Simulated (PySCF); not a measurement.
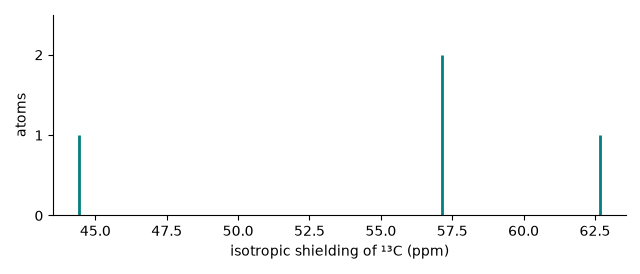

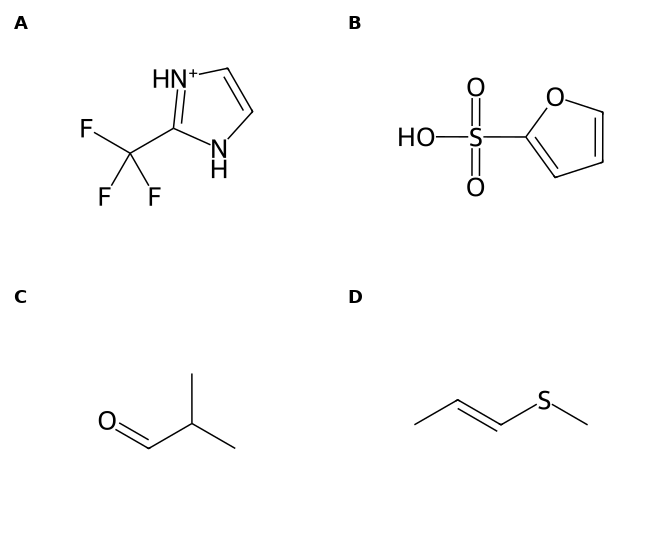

The sticks are computed shieldings of one of the molecules, for one fixed geometry (GFN2-xTB) with near-equal lines merged to their mean. Low shielding means a high chemical shift. Method: GIAO PBE0/pcSseg-1 NMR shielding, non-relativistic, gas phase (PySCF 2.14.0).

Which molecule gives this pattern?

A, `FC(F)(F)c1[nH]cc[nH+]1`. Its 4 C atoms give lines at 44.4, 57.1 (2 atoms), 62.7 ppm.

Cost: 4 timed runs behind this (PBE0/pcSseg-1 NMR shielding; inputs of 13 atoms) took 8.6 to 25 s of wall time each, on one thread (processor not recorded).
